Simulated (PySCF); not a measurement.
# B2PLYP/STO-3G run of GaF (SMILES [F][Ga])

What is the vertical ionisation energy of GaF at B2PLYP/STO-3G? The job is set up through a Python script.

Program for the calculation: PySCF 2.14.0.

### 1 The system as given

GaF: 2 atoms, total charge 0, spin state singlet. As SMILES, `[F][Ga]`. Geometry: a GFN2-xTB relaxation, a rough one for these elements and not checked as a minimum.

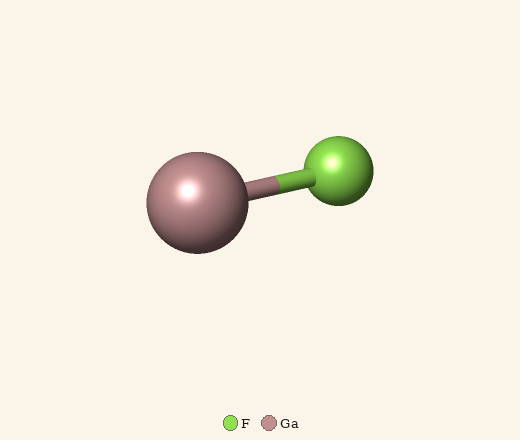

The structure, seen from a chosen angle (fluorine green, gallium pink).

### 2 The energy at B2PLYP/STO-3G

calc.py

```python
from pyscf import gto, dft, mp

mol = gto.M(
    atom='''
F      0.000000     0.000000     0.000000
Ga     0.000000     0.000000     3.399901
''',
    basis='sto-3g',
    unit='bohr',
    verbose=4,
    max_memory=1860,
)

ks = dft.RKS(mol, xc='0.53*HF + 0.47*B88, 0.73*LYP')
ks.grids.level = 5
ks.conv_tol = 1e-10
ks.kernel()
if not ks.converged:
    ks = ks.newton().run(ks.mo_coeff, ks.mo_occ)

pt = mp.MP2(ks, frozen=10).run()
e_final = ks.e_tot + 0.27 * pt.e_corr
print('PT2 part  %.8f' % (0.27 * pt.e_corr))
print('Final energy', e_final)
```

Launch:

```
$ OMP_NUM_THREADS=1 python calc.py
```

Standard output:

```text
PySCF version 2.14.0

[INPUT] num. atoms = 2
[INPUT] num. electrons = 40
[INPUT] charge = 0
[INPUT] spin (= nelec alpha-beta = 2S) = 0
[INPUT] symmetry False subgroup None
[INPUT] Mole.unit = bohr
[INPUT] Symbol           X                Y                Z      unit          X                Y                Z       unit  Magmom
[INPUT]  1 F      0.000000000000   0.000000000000   0.000000000000 AA    0.000000000000   0.000000000000   0.000000000000 Bohr   0.0
[INPUT]  2 Ga     0.000000000000   0.000000000000   1.799150128584 AA    0.000000000000   0.000000000000   3.399901000000 Bohr   0.0

nuclear repulsion = 82.0612129588479
number of shells = 11
number of NR pGTOs = 69
number of NR cGTOs = 23
basis = sto-3g
ecp = {}

[... 65 lines left out ...]
converged SCF energy = -2000.0693053941
[... 1 line left out ...]
******** <class 'pyscf.mp.mp2.RMP2'> ********
nocc = 10, nmo = 13
frozen orbitals 10
E(RMP2) = -2000.2776203218  E_corr = -0.20831492769865
E(SCS-RMP2) = -2000.26871257388  E_corr = -0.199407179782787
E_corr(same-spin) = -0.0583508462949158
E_corr(oppo-spin) = -0.149964081403734
PT2 part  -0.05624503
Final energy -2000.1255504245805
```

It took 2.9 s on 1 thread of Arm Neoverse V1, shared host; peak memory 0.2 GiB.

### 3 The doublet cation at the same level

job.py

```python
from pyscf import gto, dft, mp

system = gto.M(
    atom='''
F      0.000000     0.000000     0.000000
Ga     0.000000     0.000000     1.799150
''',
    verbose=3,
    max_memory=1860,
    basis='sto-3g',
    charge=1,
    spin=1,
)

calc0 = dft.UKS(system)
calc0.xc = '0.53*HF + 0.47*B88, 0.73*LYP'
calc0.conv_tol = 1e-10
calc0.grids.level = 5
calc0.kernel()
if not calc0.converged:
    calc0 = calc0.newton().run(calc0.mo_coeff, calc0.mo_occ)

pt = mp.MP2(calc0, frozen=10).run()
e_tot = calc0.e_tot + 0.27 * pt.e_corr
print('PT2 part  %.8f' % (0.27 * pt.e_corr))
print('Final energy', e_tot)
```

Launch:

```
$ OMP_NUM_THREADS=1 python job.py
```

Standard output:

```text
WARN: HOMO -0.565311033655083 >= LUMO -0.565311033655084

converged SCF energy = -1999.93060739065  <S^2> = 0.75141315  2S+1 = 2.0014127
E(UMP2) = -2000.07408197653  E_corr = -0.143474585876779
E(SCS-UMP2) = -2000.0689322773  E_corr = -0.138324886645409
PT2 part  -0.03873814
Final energy -1999.9693455288402
```

Wall time 4.2 s (1 thread of Arm Neoverse V1, shared host); peak memory 0.2 GiB.

### 4 Results

Level: B2PLYP/STO-3G, 10 core orbitals frozen.

| quantity | value |
| --- | --- |
| singlet GaF: total energy | -2000.12555 Eh |
| singlet GaF: dipole moment (SCF part) | 0.44 D |
| singlet GaF: HOMO energy (SCF part's orbitals) | -3.51 eV |
| singlet GaF: LUMO energy (SCF part's orbitals) | 2.57 eV |
| singlet GaF: HOMO–LUMO gap (SCF part's orbitals) | 6.09 eV |
| doublet cation: total energy | -1999.96935 Eh |
| doublet cation: HOMO energy (SCF part's orbitals) (highest over α and β) | -16.35 eV |
| doublet cation: LUMO energy (SCF part's orbitals) (lowest over α and β) | -8.30 eV |
| doublet cation: ⟨S²⟩ | 0.751 |
| vertical ionisation energy (to the doublet cation) | 4.251 eV |

**Reading.** The vertical ionisation energy comes to 4.25 eV (410 kJ/mol). The negative HOMO energy of the first species, 3.51 eV, lies 0.74 eV below that difference. In a minimal basis such a difference can be off by several eV, whatever the method.
